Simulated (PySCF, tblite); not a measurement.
# C2HCl2F3: bond homolysis, part 4 of 4

tblite 0.8.0 and PySCF 2.14.0. Atoms count from 0. The steps go on from the part before.

## (26) Bond homolysis: PBE0-D3(BJ)/def2-TZVP

This step combines the energies above: geometries from PBE0-D3(BJ)/def2-SVP, zero-point and thermal terms from GFN2-xTB.

What the job is given:

```
{"job": {"kind": "bd", "cap": 6, "geom": {"xc": "PBE0", "basis": "def2-SVP", "d3": "d3bj", "grid": 1}, "level": {"xc": "PBE0", "basis": "def2-TZVP", "d3": "d3bj"}}, "charge": 0, "multiplicity": 1}
F      0.154536    -1.047980     1.367847
C      0.528870    -0.546118     0.202703
F      0.587717    -1.531233    -0.687490
F      1.749195    -0.034199     0.331654
C     -0.434179     0.538880    -0.293564
Cl    -2.032156    -0.151336    -0.576300
Cl    -0.476757     1.878051     0.852458
H     -0.053340     0.919250    -1.249914
```

Output (the driver's rows laid out field by field):

```text
homolysis bond by bond, PBE0-D3(BJ)/def2-TZVP // PBE0-D3(BJ)/def2-SVP

row 1
  atoms                   4 5
  elements                C Cl
  length                  1.7635
  fragments               formula C2HClF3, charge 0, multiplicity 2, smiles FC(F)(F)[CH]Cl, kept yes, pieces 1, point_group C1, largest_spin C 0.878; formula Cl, charge 0, multiplicity 2, smiles [Cl], kept yes, pieces 1
  electronic              322.03
  zero_kelvin             311.83
  enthalpy                315.88
  free_energy             270.35

row 2
  atoms                   4 7
  elements                C H
  length                  1.0974
  fragments               formula C2Cl2F3, charge 0, multiplicity 2, smiles FC(F)(F)[C](Cl)Cl, kept yes, pieces 1, point_group Cs, largest_spin C 0.788; formula H, charge 0, multiplicity 2, smiles [H], kept yes, pieces 1
  electronic              403.34
  zero_kelvin             371.92
  enthalpy                378.32
  free_energy             341.39

row 3
  atoms                   1 4
  elements                C C
  length                  1.5333
  fragments               formula CF3, charge 0, multiplicity 2, smiles F[C](F)F, kept yes, pieces 1, point_group C3v, largest_spin C 0.775; formula CHCl2, charge 0, multiplicity 2, smiles Cl[CH]Cl, kept yes, pieces 1, point_group Cs, largest_spin C 0.854
  electronic              361.32
  zero_kelvin             347.61
  enthalpy                350.41
  free_energy             293.73

row 4
  atoms                   0 1
  elements                F C
  length                  1.3227
  fragments               formula F, charge 0, multiplicity 2, smiles [F], kept yes, pieces 1; formula C2HCl2F2, charge 0, multiplicity 2, smiles F[C](F)C(Cl)Cl, kept yes, pieces 1, point_group Cs, largest_spin C 0.807
  electronic              520.71
  zero_kelvin             508.19
  enthalpy                513.07
  free_energy             466.14
```

Wall time 8.4 min (1 thread of Intel Xeon at 2.50GHz, shared host); peak memory 0.64 GiB.

Some single points behind these values are not shown above.

Dissociation energies (kJ/mol, gas phase, 298 K for the thermal columns):

```tsv
bond	fragments	electronic	enthalpy	free energy
C4–Cl5	FC(F)(F)[CH]Cl + [Cl]	322.0	315.9	270.4
C4–H7	FC(F)(F)[C](Cl)Cl + [H]	403.3	378.3	341.4
C1–C4	F[C](F)F + Cl[CH]Cl	361.3	350.4	293.7
F0–C1	[F] + F[C](F)C(Cl)Cl	520.7	513.1	466.1
```

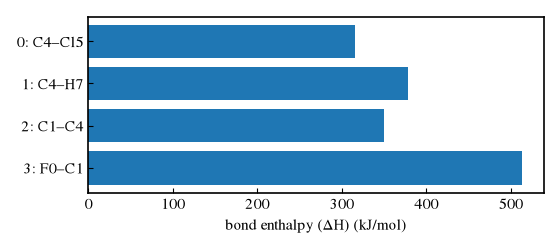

Dissociation energies, as enthalpies.

## (27) Single point (C2HClF3 radical): PBE0-D3(BJ)/def2-SVP

Geometry: PBE0-D3(BJ)/def2-SVP.

What the job is given:

```
{"job": {"kind": "sp", "xc": "PBE0", "basis": "def2-SVP", "d3": "d3bj", "grid": 2}, "charge": 0, "multiplicity": 2}
F      0.549485    -1.118175     1.239589
C      0.759411    -0.397652     0.137382
F      0.951155    -1.235195    -0.882887
F      1.896835     0.280559     0.328240
C     -0.386835     0.500241    -0.170967
Cl    -0.941892     1.567185     1.009423
H     -0.767149     0.591707    -1.188665
```

The program printed:

```text
coarse grid: 7680 points
cycle   1  E = -835.3108760574  dE =  9.387e-01  |g| = 6.212e-01  |ddm| = 2.046e+00
cycle   2  E = -835.1647957292  dE =  1.461e-01  |g| = 9.216e-01  |ddm| = 1.035e+00
cycle   3  E = -835.4472752681  dE = -2.825e-01  |g| = 4.062e-02  |ddm| = 6.366e-01
cycle   4  E = -835.4477400453  dE = -4.648e-04  |g| = 2.793e-02  |ddm| = 6.559e-02
cycle   5  E = -835.4481643006  dE = -4.243e-04  |g| = 5.922e-03  |ddm| = 3.232e-02
cycle   6  E = -835.4481877480  dE = -2.345e-05  |g| = 1.783e-03  |ddm| = 9.081e-03
cycle   7  E = -835.4481906255  dE = -2.877e-06  |g| = 1.009e-03  |ddm| = 3.398e-03
final grid: 74352 points
cycle   8  E = -835.5430205075  dE = -2.202e-05  |g| = 3.789e-03  |ddm| = 9.545e-03
cycle   9  E = -835.5430164744  dE =  4.033e-06  |g| = 5.229e-03  |ddm| = 6.472e-03
cycle  10  E = -835.5430258396  dE = -9.365e-06  |g| = 2.752e-04  |ddm| = 3.572e-03
cycle  11  E = -835.5430258757  dE = -3.612e-08  |g| = 1.031e-04  |ddm| = 5.089e-04
cycle  12  E = -835.5430258814  dE = -5.719e-09  |g| = 4.722e-05  |ddm| = 1.587e-04
converged SCF energy = -835.5430258814
```

Wall time 6.1 s (1 thread of Intel Xeon at 2.50GHz, shared host); peak memory 0.49 GiB.

Energy -835.543026 Eh. This run belongs to a set with a faulty input, which the set's summary names.

## (28) Single point (Cl radical): PBE0-D3(BJ)/def2-SVP

Geometry: atom.

What the job is given:

```
{"job": {"kind": "sp", "xc": "PBE0", "basis": "def2-SVP", "d3": "d3bj", "grid": 2}, "charge": 0, "multiplicity": 2}
Cl     0.000000     0.000000     0.000000
```

The program printed:

```text
coarse grid: 1624 points
cycle   1  E = -459.7918092548  dE = -9.645e-02  |g| = 5.528e-02  |ddm| = 6.905e-01
cycle   2  E = -459.7938919505  dE = -2.083e-03  |g| = 1.154e-02  |ddm| = 7.075e-02
cycle   3  E = -459.7939615979  dE = -6.965e-05  |g| = 4.762e-03  |ddm| = 1.968e-02
cycle   4  E = -459.7939721296  dE = -1.053e-05  |g| = 2.579e-04  |ddm| = 7.026e-03
cycle   5  E = -459.7939721722  dE = -4.262e-08  |g| = 1.767e-05  |ddm| = 4.339e-04
final grid: 11752 points
cycle   6  E = -459.8385395206  dE = -1.960e-06  |g| = 8.275e-04  |ddm| = 3.340e-03
cycle   7  E = -459.8385397723  dE = -2.517e-07  |g| = 4.236e-04  |ddm| = 1.833e-03
cycle   8  E = -459.8385398519  dE = -7.961e-08  |g| = 1.377e-05  |ddm| = 5.786e-04
cycle   9  E = -459.8385398521  dE = -1.986e-10  |g| = 1.863e-06  |ddm| = 3.863e-05
converged SCF energy = -459.8385398521
```

Wall time 0.2 s (1 thread of Intel Xeon at 2.50GHz, shared host).

Energy -459.838540 Eh. This run belongs to a set with a faulty input, which the set's summary names.

## (29) Single point (C2Cl2F3 radical): PBE0-D3(BJ)/def2-SVP

Geometry: PBE0-D3(BJ)/def2-SVP.

What the job is given:

```
{"job": {"kind": "sp", "xc": "PBE0", "basis": "def2-SVP", "d3": "d3bj", "grid": 2}, "charge": 0, "multiplicity": 2}
F      0.466134    -1.487696     0.957663
C      0.559431    -0.504276     0.055992
F      0.600370    -1.064244    -1.147954
F      1.706560     0.130042     0.272327
C     -0.594861     0.454930     0.149646
Cl    -2.071095    -0.002817    -0.546428
Cl    -0.582314     1.592482     1.405953
```

The program printed:

```text
coarse grid: 8680 points
cycle   1  E = -1294.5466547774  dE =  1.214e+00  |g| = 6.639e-01  |ddm| = 2.226e+00
cycle   2  E = -1294.3100468667  dE =  2.366e-01  |g| = 1.062e+00  |ddm| = 1.255e+00
cycle   3  E = -1294.7083460571  dE = -3.983e-01  |g| = 6.596e-02  |ddm| = 8.199e-01
cycle   4  E = -1294.7096532542  dE = -1.307e-03  |g| = 4.221e-02  |ddm| = 1.079e-01
cycle   5  E = -1294.7105794481  dE = -9.262e-04  |g| = 6.223e-03  |ddm| = 4.591e-02
cycle   6  E = -1294.7106059691  dE = -2.652e-05  |g| = 2.027e-03  |ddm| = 9.781e-03
cycle   7  E = -1294.7106102262  dE = -4.257e-06  |g| = 7.903e-04  |ddm| = 4.328e-03
final grid: 80720 points
cycle   8  E = -1294.8494557989  dE = -2.160e-05  |g| = 3.215e-03  |ddm| = 9.855e-03
cycle   9  E = -1294.8494528996  dE =  2.899e-06  |g| = 4.449e-03  |ddm| = 5.887e-03
cycle  10  E = -1294.8494595971  dE = -6.698e-06  |g| = 3.493e-04  |ddm| = 3.252e-03
cycle  11  E = -1294.8494596462  dE = -4.913e-08  |g| = 1.618e-04  |ddm| = 5.842e-04
cycle  12  E = -1294.8494596596  dE = -1.345e-08  |g| = 4.433e-05  |ddm| = 1.983e-04
cycle  13  E = -1294.8494596611  dE = -1.412e-09  |g| = 1.339e-05  |ddm| = 7.635e-05
converged SCF energy = -1294.8494596611
```

Wall time 8.7 s (1 thread of Intel Xeon at 2.50GHz, shared host); peak memory 0.55 GiB.

Energy -1294.849460 Eh. This run belongs to a set with a faulty input, which the set's summary names.

## (30) Single point (H radical): PBE0-D3(BJ)/def2-SVP

Geometry: atom.

What the job is given:

```
{"job": {"kind": "sp", "xc": "PBE0", "basis": "def2-SVP", "d3": "d3bj", "grid": 2}, "charge": 0, "multiplicity": 2}
H      0.000000     0.000000     0.000000
```

The program printed:

```text
coarse grid: 624 points
cycle   1  E = -0.4968718446  dE = -7.627e-02  |g| = 4.930e-02  |ddm| = 4.664e-01
cycle   2  E = -0.5002875434  dE = -3.416e-03  |g| = 3.445e-03  |ddm| = 1.252e-01
cycle   3  E = -0.5003041204  dE = -1.658e-05  |g| = 3.268e-05  |ddm| = 9.453e-03
cycle   4  E = -0.5003041215  dE = -1.179e-09  |g| = 1.494e-05  |ddm| = 4.822e-05
final grid: 5376 points
cycle   5  E = -0.5003426357  dE = -3.382e-08  |g| = 9.400e-06  |ddm| = 3.982e-04
cycle   6  E = -0.5003426358  dE = -1.228e-10  |g| = 5.667e-07  |ddm| = 2.400e-05
converged SCF energy = -0.5003426358
```

Run time: 0.07 s. Hardware: 1 thread of Intel Xeon at 2.50GHz, shared host.

Energy -0.500343 Eh. This run belongs to a set with a faulty input, which the set's summary names.

## (31) Bond homolysis: PBE0-D3(BJ)/def2-TZVP

This step combines the energies above: geometries from PBE0-D3(BJ)/def2-SVP, zero-point and thermal terms from GFN2-xTB.

What the job is given:

```
{"job": {"kind": "bd", "cap": 6, "geom": {"xc": "PBE0", "basis": "def2-SVP", "d3": "d3bj", "grid": 1}, "level": {"xc": "PBE0", "basis": "def2-TZVP", "d3": "d3bj", "basis_products": "def2-SVP"}}, "charge": 0, "multiplicity": 1}
F      0.154536    -1.047980     1.367847
C      0.528870    -0.546118     0.202703
F      0.587717    -1.531233    -0.687490
F      1.749195    -0.034199     0.331654
C     -0.434179     0.538880    -0.293564
Cl    -2.032156    -0.151336    -0.576300
Cl    -0.476757     1.878051     0.852458
H     -0.053340     0.919250    -1.249914
```

Output (the driver's rows laid out field by field):

```text
homolysis bond by bond, PBE0-D3(BJ)/def2-TZVP // PBE0-D3(BJ)/def2-SVP

row 1
  atoms                   4 5
  elements                C Cl
  length                  1.7635
  fragments               formula C2HClF3, charge 0, multiplicity 2, smiles FC(F)(F)[CH]Cl, kept yes, pieces 1, point_group C1, largest_spin C 0.875; formula Cl, charge 0, multiplicity 2, smiles [Cl], kept yes, pieces 1
  electronic              2340.75
  zero_kelvin             2330.55
  enthalpy                2334.61
  free_energy             2289.07

row 2
  atoms                   4 7
  elements                C H
  length                  1.0974
  fragments               formula C2Cl2F3, charge 0, multiplicity 2, smiles FC(F)(F)[C](Cl)Cl, kept yes, pieces 1, point_group Cs, largest_spin C 0.782; formula H, charge 0, multiplicity 2, smiles [H], kept yes, pieces 1
  electronic              2424.15
  zero_kelvin             2392.73
  enthalpy                2399.13
  free_energy             2362.2
```

Wall time 35 s (1 thread of Intel Xeon at 2.50GHz, shared host).

Diagnosis: the input is at fault (the products take a smaller basis than the parent), so its values are no properties of the molecule.

## (32) Summary of results

The summary covers parts 1 to 4.

```
                                          quantity                               value
         strongest single infrared mode (GFN2-xTB)               1076 cm⁻¹, 225 km/mol
                      zero-point energy (GFN2-xTB)                       19.5 kcal/mol
                                       point group                                  Cs
              rotational constants (main isotopes)                2.10, 1.70, 1.14 GHz
bond enthalpy (ΔH), C4–Cl5 (PBE0-D3(BJ)/def2-TZVP)                        315.9 kJ/mol
 bond enthalpy (ΔH), C4–H7 (PBE0-D3(BJ)/def2-TZVP)                        378.3 kJ/mol
 bond enthalpy (ΔH), C1–C4 (PBE0-D3(BJ)/def2-TZVP)                        350.4 kJ/mol
 bond enthalpy (ΔH), F0–C1 (PBE0-D3(BJ)/def2-TZVP)                        513.1 kJ/mol
                                              runs  0 failed, 1 ended on unsound input
```

All 18 modes are real, so the xTB geometry is a minimum. The strongest single mode, at 1076 cm⁻¹, moves mainly C1. Unscaled tight-binding wavenumbers are off by several per cent, some by more. Its intensities can rank the bands wrongly. Over 9 steps the energy fell by 0.024 eV; of the close pairs, C4–Cl6 changed most, 1.773 to 1.763 Å (PBE0/def2-SVP). At PBE0-D3(BJ)/def2-TZVP the bond enthalpy (ΔH) runs from 315.9 kJ/mol (C4–Cl5) to 513.1 kJ/mol (F0–C1).
